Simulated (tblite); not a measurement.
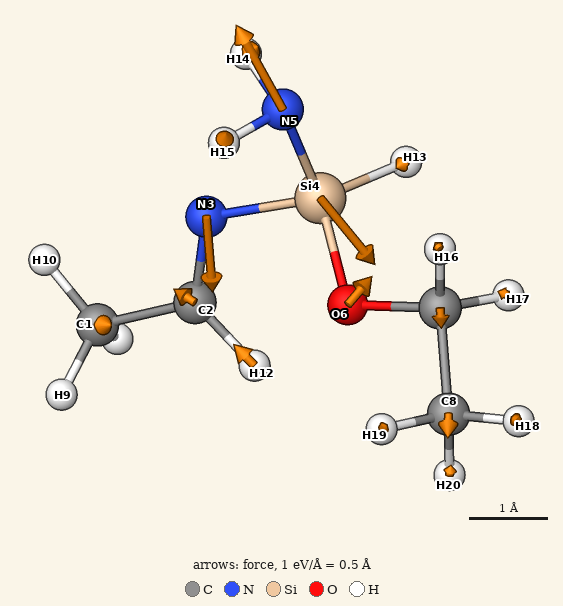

Starting geometry of C4H12N2OSi with the computed forces as orange arrows. The picture is a ball-and-stick view, seen from a free direction.

Computed with GFN2-xTB geometry optimisation, gas phase (tblite). 

Question: What follows when this structure is relaxed?

Answer: It isn't relaxed: the largest force vector, on an N atom, is 2.74 eV/Å. The final displacements have little in common with the starting forces (cosine between the two patterns 0.21). The atom that moves furthest after the best rigid fit is an H atom (0.60 Å). By element the largest moves are H 0.60 Å, O 0.44 Å, N 0.33 Å, C 0.21 Å, Si 0.08 Å. Among the contacts that change: N–Si 1.666 → 1.731 Å, O–Si 1.656 → 1.627 Å, H–Si 1.482 → 1.458 Å, C–H 1.121 → 1.099 Å. Bond angles that change, for instance: C–N–Si 117.3° → 131.7°, N–Si–N 100.3° → 112.7°, Si–N–H 104.9° → 116.7°. Among other motions, groups turn about N–Si by about 35°, C–O by about 25°. Over 115 geometry steps the energy falls by 13.9 kcal/mol. The run took 0.72 s on 1 thread of Arm Neoverse V2, with other jobs on the host.
